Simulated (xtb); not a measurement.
## Run report: C$_{2}$H$_{5}$ClFGa, energy and gradient calculation

C$_{2}$H$_{5}$ClFGa, computed with GFN0-xTB (xtb 6.7.1).

The geometry comes from this level: GFN2-xTB.

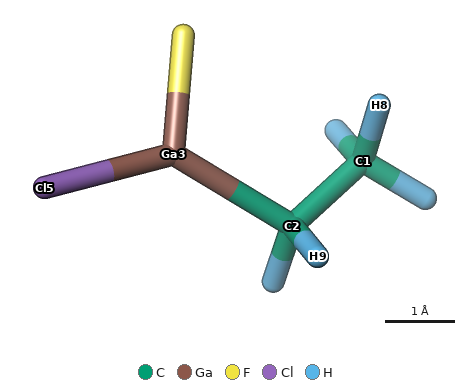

The structure as given in the input (stick view, seen at a tilt; atoms are numbered from 1 in the order of the input). Sticks mark near contacts. Bond lengths as drawn: Cl–Ga 2.10 Å, C–C 1.52 Å, C–Ga 2.07 Å, C–H 1.09 Å and F–Ga 1.78 Å.

Key numbers:

```csv
quantity,value
outcome,converged
electrons treated,30
total energy,−16.443881 hartree
dispersion energy,−0.002415 hartree
basis functions,42
largest force,1.116 eV/Å
HOMO,−11.24 eV
LUMO,−7.01 eV
dipole moment,3.09 D
hardware,"1 thread of Intel Xeon @ 2.50GHz (Skylake/Cascade Lake), 64 GiB of memory available, shared host"
peak memory,0.071 GiB
```

The input (input.xyz):
```
10
start
C      0.237820    -1.130000     0.681890
C      0.452530     0.367440     0.528360
Ga    -0.571020     1.062060    -1.130150
F     -1.406060    -0.249710    -1.988280
Cl    -0.860590     2.933940    -2.038710
H     -0.819790    -1.358320     0.813450
H      0.784320    -1.500490     1.549080
H      0.586610    -1.663040    -0.202400
H      1.508290     0.614950     0.390640
H      0.087890     0.923170     1.396110
```

Launched with:
```bash
xtb input.xyz --grad --gfn 0 --json -c 0 -P 1 | tee input.out
```

Log:
```
* xtb version 6.7.1
   ID    Z sym.   atoms
    1    6 C      1, 2
    2   31 Ga     3
    3    9 F      4
    4   17 Cl     5
    5    1 H      6-10

           -------------------------------------------------
          |                Calculation Setup                |
           -------------------------------------------------

          program call               : xtb input.xyz --grad --gfn 0 --json -c 0 -P 1
          coordinate file            : input.xyz
          omp threads                :                     1

           -------------------------------------------------
          |                 G F N 0 - x T B                 |
           -------------------------------------------------

      * Hamiltonian:
        H0-scaling (s, p, d)           2.000000    2.486800    2.270000
        zeta-weighting                 1.000000
      * Dispersion:
        s8                             2.850000
        a1                             0.800000
        a2                             4.600000
        s9                             0.000000
      * Repulsion:
        kExp                           1.500000
        rExp                           1.000000
      * Coulomb:
        alpha                          0.000000
        third order                    atomic
        anisotropic                    false
      * Polar bond correction:
        rad-shift                      0.053700
        strength                      -0.012900
        en-exp                         3.484700
        en-scale                       0.509700

          ...................................................
          :                      SETUP                      :
          :.................................................:
          :  # basis functions                  42          :
          :  # atomic orbitals                  40          :
          :  # shells                           22          :
          :  # electrons                        30          :
          :  electronic temp.          300.0000000     K    :
          :  accuracy                    1.0000000          :
          :  -> integral cutoff          0.2500000E+02      :
          :  -> integral neglect         0.1000000E-07      :
          ...................................................
  Checking positiv definite overlap ...  done.

         #    Occupation            Energy/Eh            Energy/eV
      -------------------------------------------------------------
         1        2.0000           -0.9730650             -26.4784
       ...           ...                  ...                  ...
         9        2.0000           -0.4756218             -12.9423
        10        2.0000           -0.4559567             -12.4072
        11        2.0000           -0.4558854             -12.4053
        12        2.0000           -0.4442904             -12.0898
        13        2.0000           -0.4426626             -12.0455
        14        2.0000           -0.4413081             -12.0086
        15        2.0000           -0.4132095             -11.2440 (HOMO)
        16                         -0.2574671              -7.0060 (LUMO)
        17                         -0.1663534              -4.5267
        18                         -0.1546351              -4.2078
        19                         -0.1202213              -3.2714
        20                         -0.0908487              -2.4721
       ...                                ...                  ...
        40                          1.3761280              37.4464
      -------------------------------------------------------------
                  HL-Gap            0.1557423 Eh            4.2380 eV
             Fermi-level            0.0000000 Eh            0.0000 eV

 EHT (total)                   0 d,  0 h,  0 min,  0.003 sec
 EHT setup                      ...        0 min,  0.000 sec (  2.254%)
 Coordination number            ...        0 min,  0.000 sec (  0.806%)
 EEQ model density              ...        0 min,  0.000 sec (  1.106%)
 D4 Dispersion                  ...        0 min,  0.000 sec (  3.492%)
 Integral evaluation            ...        0 min,  0.001 sec ( 31.933%)
 Cholesky factorization         ...        0 min,  0.000 sec (  1.259%)
 Zeroth order Hamiltonian       ...        0 min,  0.000 sec ( 12.458%)
 Gradient calculation           ...        0 min,  0.002 sec ( 44.014%)

         :::::::::::::::::::::::::::::::::::::::::::::::::::::
         ::                     SUMMARY                     ::
         :::::::::::::::::::::::::::::::::::::::::::::::::::::
         :: total energy             -16.443881239804 Eh    ::
         :: gradient norm              0.025116778610 Eh/a0 ::
         :: HOMO-LUMO gap              4.237964702786 eV    ::
         ::.................................................::
         :: H0 energy                -16.467187934016 Eh    ::
         :: repulsion energy           0.116475683774 Eh    ::
         :: electrostat energy        -0.090754191482 Eh    ::
         :: -> Gsolv                   0.000000000000 Eh    ::
         ::    -> Gsasa                0.000000000000 Eh    ::
         ::    -> Gshift               0.000000000000 Eh    ::
         :: dispersion energy         -0.002414798080 Eh    ::
         :: short-range corr.         -0.000000000000 Eh    ::
         :: add. restraining           0.000000000000 Eh    ::
         :: total charge               0.000000000000 e     ::
         :::::::::::::::::::::::::::::::::::::::::::::::::::::

           -------------------------------------------------
          |                Property Printout                |
           -------------------------------------------------

    * Orbital Energies and Occupations

         #    Occupation            Energy/Eh            Energy/eV
      -------------------------------------------------------------
         1        2.0000           -0.9730650             -26.4784
       ...           ...                  ...                  ...
         3        2.0000           -0.6296432             -17.1335
         4        2.0000           -0.6016628             -16.3721
         5        2.0000           -0.5512433             -15.0001
         6        2.0000           -0.5350972             -14.5607
         7        2.0000           -0.5068598             -13.7924
         8        2.0000           -0.4990635             -13.5802
         9        2.0000           -0.4756218             -12.9423
        10        2.0000           -0.4559567             -12.4072
        11        2.0000           -0.4558854             -12.4053
        12        2.0000           -0.4442904             -12.0898
        13        2.0000           -0.4426626             -12.0455
        14        2.0000           -0.4413081             -12.0086
        15        2.0000           -0.4132095             -11.2440 (HOMO)
        16                         -0.2574671              -7.0060 (LUMO)
        17                         -0.1663534              -4.5267
        18                         -0.1546351              -4.2078
        19                         -0.1202213              -3.2714
        20                         -0.0908487              -2.4721
        21                         -0.0862287              -2.3464
        22                         -0.0860159              -2.3406
        23                         -0.0703778              -1.9151
        24                         -0.0629686              -1.7135
        25                         -0.0628430              -1.7100
        26                         -0.0584977              -1.5918
       ...                                ...                  ...
        40                          1.3761280              37.4464
      -------------------------------------------------------------
                  HL-Gap            0.1557423 Eh            4.2380 eV
             Fermi-level            0.0000000 Eh            0.0000 eV

     #   Z          covCN         q      C6AA      α(0)
     1   6 C        3.770    -0.334    30.809     8.005
     2   6 C        3.669    -0.268    29.307     7.849
     3  31 Ga       2.351     0.646   236.570    33.682
     4   9 F        0.692    -0.270    12.049     4.000
     5  17 Cl       0.792    -0.315   107.081    15.817
     6   1 H        0.925     0.120     1.616     1.988
     7   1 H        0.925     0.122     1.600     1.978
     8   1 H        0.925     0.120     1.611     1.985
     9   1 H        0.924     0.090     1.876     2.142
    10   1 H        0.924     0.090     1.876     2.142

 Mol. C6AA /au·bohr⁶  :       2116.693707
 Mol. C8AA /au·bohr⁸  :     103035.040086
 Mol. α(0) /au        :         79.588330

Wiberg/Mayer (AO) data.
largest (>0.10) Wiberg bond orders for each atom

 ---------------------------------------------------------------------------
     #   Z sym  total        # sym  WBO       # sym  WBO       # sym  WBO
 ---------------------------------------------------------------------------
     1   6 C    3.979 --     2 C    1.033     7 H    0.978     6 H    0.975
                             8 H    0.974
     2   6 C    3.810 --     1 C    1.033     9 H    0.961    10 H    0.961
                             3 Ga   0.777
     3  31 Ga   2.395 --     5 Cl   0.831     2 C    0.777     4 F    0.689
     4   9 F    0.732 --     3 Ga   0.689
     5  17 Cl   0.909 --     3 Ga   0.831
     6   1 H    0.984 --     1 C    0.975
     7   1 H    0.988 --     1 C    0.978
     8   1 H    0.984 --     1 C    0.974
     9   1 H    0.991 --     2 C    0.961
    10   1 H    0.991 --     2 C    0.961
 ---------------------------------------------------------------------------

Topologies differ in total number of bonds
Writing topology from bond orders to xtbtopo.mol

 dipole moment from electron density (au)
     X       Y       Z
   0.7003   0.4465   0.8903  total (Debye):    3.095

           -------------------------------------------------
          | TOTAL ENERGY              -16.443881239804 Eh   |
          | GRADIENT NORM               0.025116778610 Eh/α |
          | HOMO-LUMO GAP               4.237964702786 eV   |
           -------------------------------------------------

------------------------------------------------------------------------
------------------------------------------------------------------------
 total:
 *  cpu-time:     0 d,  0 h,  0 min,  0.015 sec
 * ratio c/w:     0.997 speedup
 SCF:
 *  cpu-time:     0 d,  0 h,  0 min,  0.004 sec
 * ratio c/w:     1.000 speedup
```

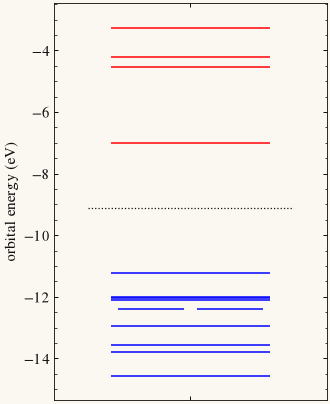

Orbital energies near the frontier; the dotted line parts filled from empty levels, and levels within 0.02 eV of each other stand side by side. Highest filled −11.24 eV, lowest empty −7.01 eV, 4.23 eV apart.
